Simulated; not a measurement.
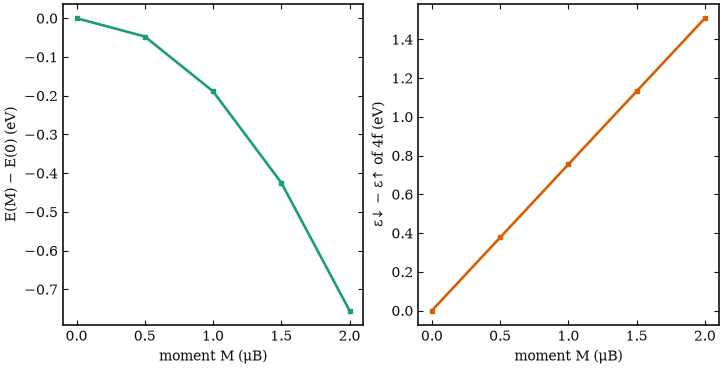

For Er in [Xe] 4f12 6s2, the spin moment of the 4f shell is fixed at a series of values. Level of theory: scalar-relativistic Kohn-Sham, PBE, spin-polarised, spherical densities, finite nucleus. Computed with the in-house radial solver. The plot shows the energy and the exchange splitting.

What is the spin-polarisation energy, and which exchange integral follows?

The energy falls with the moment, to −0.755 eV at M = 2 μB, the largest moment run, in line with Hund's first rule (at fractional spins the functional's fractional-spin error adds to the fall). A fit E = −I M²/4 gives an exchange integral I of about 0.75 eV, and the exchange splitting grows nearly in proportion to M, to 1.51 eV (0.75 eV per μB).

Time and hardware: 5 timed runs behind this took 0.31 to 0.53 s of wall time each (median 0.31 s), on one thread (processor not recorded).
